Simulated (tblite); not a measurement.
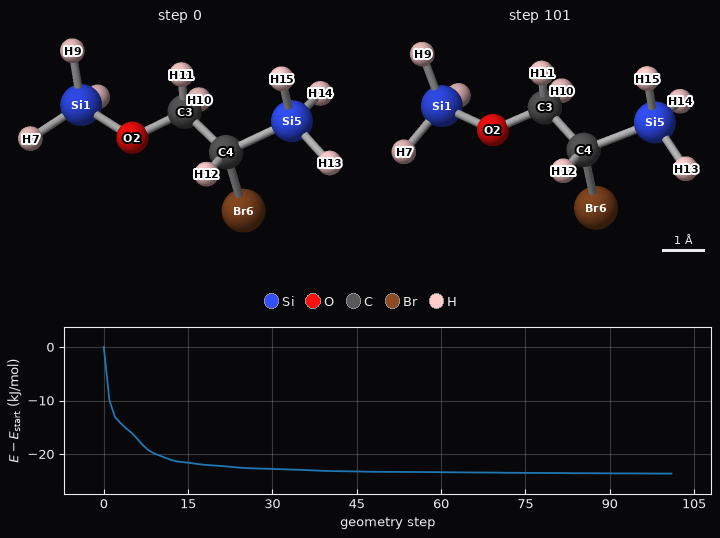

First and last geometry of a relaxation of C$_{2}$H$_{9}$BrOSi$_{2}$, with the history of the run. The picture is a ball-and-stick view, seen at a tilt.

Method: GFN2-xTB geometry optimisation, gas phase in tblite. 

**What do the curves and the structures tell?**

It converged. An H atom moves most after the best rigid fit: 0.46 Å. Largest moves by element: H 0.46 Å, Br 0.20 Å, O 0.19 Å, C 0.16 Å, Si 0.09 Å. Near-neighbour distances that change, for instance: C–Si 1.853 → 1.910 Å, O–Si 1.677 → 1.622 Å, H–Si 1.497 → 1.460 Å, C–C 1.544 → 1.510 Å. Bond angles that change, for instance: O–Si–H 109.6° → 98.8°, Si–O–C 118.5° → 129.2°, C–Si–H 111.9° → 106.6°. Over 101 geometry steps the energy falls by 23.6 kJ/mol.

| step | E − E(0), kJ/mol |
| --- | --- |
| 0 | 0.00 |
| 1 | -9.95 |
| 2 | -13.09 |
| 3 | -14.22 |
| 4 | -15.22 |
| 5 | -16.07 |
| 6 | -17.20 |
| 7 | -18.38 |
| 8 | -19.31 |
| 9 | -19.90 |
| 10 | -20.31 |
| 15 | -21.60 |
| 20 | -22.16 |
| 24 | -22.52 |
| 29 | -22.74 |
| 34 | -22.91 |
| 39 | -23.13 |
| 44 | -23.22 |
| 48 | -23.30 |
| 53 | -23.33 |
| 58 | -23.36 |
| 63 | -23.41 |
| 67 | -23.44 |
| 72 | -23.49 |
| 77 | -23.52 |
| 82 | -23.55 |
| 87 | -23.58 |
| 91 | -23.61 |
| 96 | -23.62 |
| 101 | -23.64 |

Timing: the GFN2-xTB geometry optimisation behind this (15 atoms in its input) took 1.2 s on one thread of Arm Neoverse N1, with a peak memory of 0.18 GiB. The host was shared with other jobs, which can slow a run.
